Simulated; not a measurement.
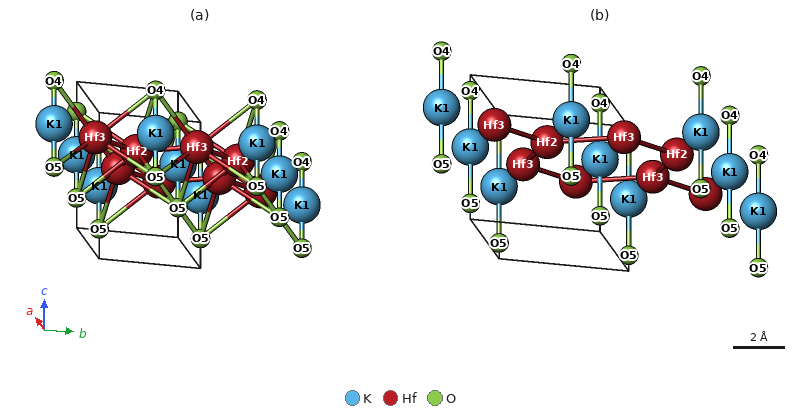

The structure of a crystal of KHf$_{2}$O$_{2}$ (a generated structure, set up in P6/mmm) (coarse preliminary run) before (left) and after (right) a relaxation, at one scale.

A ball-and-stick model of the cell of the calculation, repeated 2 × 2 × 1 with one cell outlined, seen from a free direction.

The calculation used DFT PBE, scalar-relativistic, plane waves, PAW.

Input file:
```yaml
crystal:
  lattice:
    - [4.24694067, 0.0, 0.0]
    - [-2.12347033, 3.67795851, 0.0]
    - [0.0, 0.0, 6.10066456]
  atoms:
    - { symbol: K, position: [0.0, 0.0, 0.5] }
    - { symbol: Hf, position: [0.33333333, 0.66666667, 0.5] }
    - { symbol: Hf, position: [0.66666667, 0.33333333, 0.5] }
    - { symbol: O, position: [0.0, 0.0, 0.79531844] }
    - { symbol: O, position: [0.0, 0.0, 0.20468156] }
basis:
  ecutwfc: 420
kpoints:
  mp_grid: { grid: [6, 6, 4] }
hamiltonian:
  xc: pbe
scf:
  occupations: { method: gaussian, width: 0.1 }
  lower_state_search: "off"
output:
  forces: true
  stress: true
  eigenvalues: true
relax:
  adjacent_minimum: "off"
  f_tol: 0.04
  max_steps: 70
  cell: { stress_tol: 0.4 }
```

Run as
```bash
dft run input.yaml --threads 1 --pin off --max-ram 2560MiB --backend cpu --events-out ev --progress --plain --runs-dir out
```

**What changed between the two?**

The energy falls by 9.538 eV per cell of the calculation in 12 accepted moves (15 points after the start). Largest force component: 3.6 eV/Å at the start, 0.0065 eV/Å at the end. Pressure: 38.27 GPa at the start and 0.05 GPa at the end. At 3 points the geometry stayed and the basis and grid were re-selected for the new cell (energy shift of 0.640 eV per cell of the calculation at most each time). The largest moves relative to the cell, 0.57 Å, are those of O4 and O5. O5 goes along −c. Hf and K stay in place. The drawn cell changes as follows: a = b 4.247 → 5.430 Å (+27.8 %), c 6.101 → 6.024 Å (−1.3 %); the volume changes by +61.4 %. Near-neighbour distances that change, for instance: O4–O5 2.497 → 1.324 Å, Hf2–O4 3.043 → 3.918 Å, K1–Hf2 2.452 → 3.135 Å, Hf2–Hf3 2.452 → 3.135 Å. New near contacts form, among them: O4–O5 (2.50 → 1.32 Å). The space group stays P6/mmm (No. 191).

Limits of the set-up: without a dispersion correction the spacing of layers or molecules that only dispersion holds together is unreliable.

Cost: the PBE cell relaxation behind this (5 atoms in its input) took 2.4 min on one thread of Arm Neoverse V1, with a peak memory of 0.47 GiB. The host was shared with other jobs. The program was a development build.
